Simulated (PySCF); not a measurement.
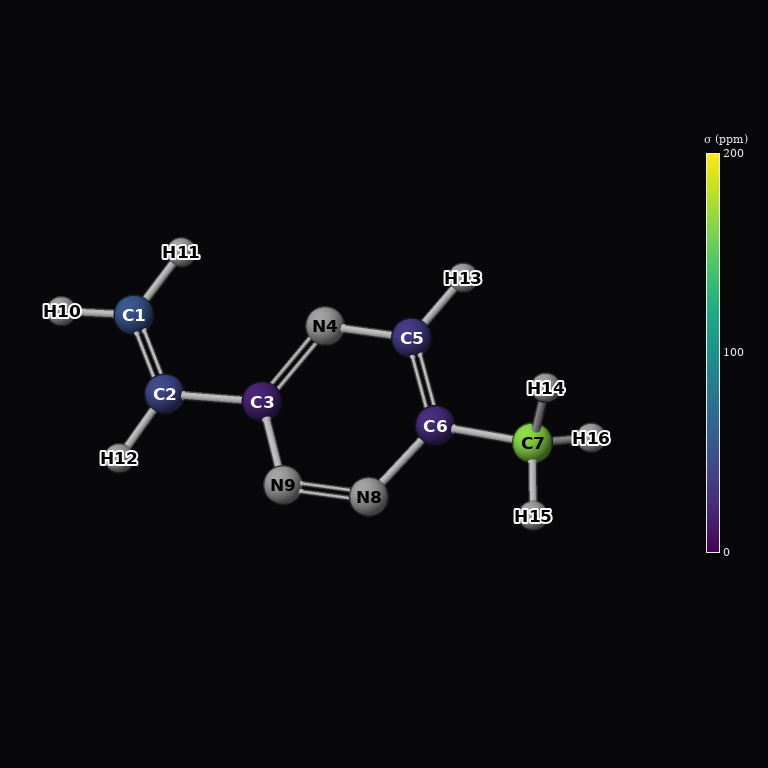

Atoms are coloured by their isotropic NMR shieldings (C only, the others grey). Computed geometry: GFN2-xTB optimisation. No frequency run is at hand to confirm it as a minimum. Method: GIAO PBE0/pcSseg-1 NMR shielding, non-relativistic, gas phase (PySCF 2.14.0).

Give the isotropic NMR shieldings of the C atoms atom by atom.

```
atom  σ (ppm)
  C1     52.5
  C2     43.6
  C3     19.9
  C5     33.6
  C6     25.4
  C7    164.6
```

The PBE0/pcSseg-1 NMR shielding run behind this (16 atoms in its input) took 91 s on one thread (processor not recorded).
